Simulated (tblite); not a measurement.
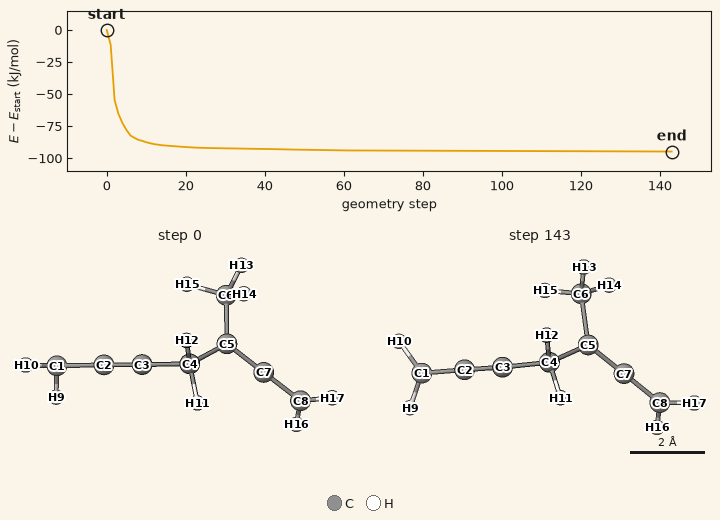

First and last geometry of a relaxation of C$_{8}$H$_{9}$ (multiplicity 2), with the history of the run. Style: ball-and-stick. Shown face on.

All numbers below come from GFN2-xTB geometry optimisation, gas phase in tblite 0.8.0. 

**What do the curves and the structures tell?**

It converged. The atom that moves furthest after the best rigid fit is H10 (1.04 Å). Largest moves by element: H 1.04 Å, C 0.27 Å. Some distances before and after: C1–C2 1.483 → 1.350 Å, C3–C4 1.500 → 1.443 Å, C5–C6 1.456 → 1.501 Å, C6–H13 1.125 → 1.091 Å. Among the angles between lasting bonds that change: C2–C1–H10 109.3° → 120.7°, C4–C5–C6 126.5° → 115.6°, H16–C8–H17 127.0° → 116.3°. Among other motions, groups turn about C5–C6 by about 25°. Over 143 geometry steps the energy falls by 94.7 kJ/mol.

The GFN2-xTB geometry optimisation behind this (17 atoms in its input) took 2.5 s (wall time) on one thread of AMD EPYC, with a peak memory of 0.18 GiB. The host was shared with other jobs.
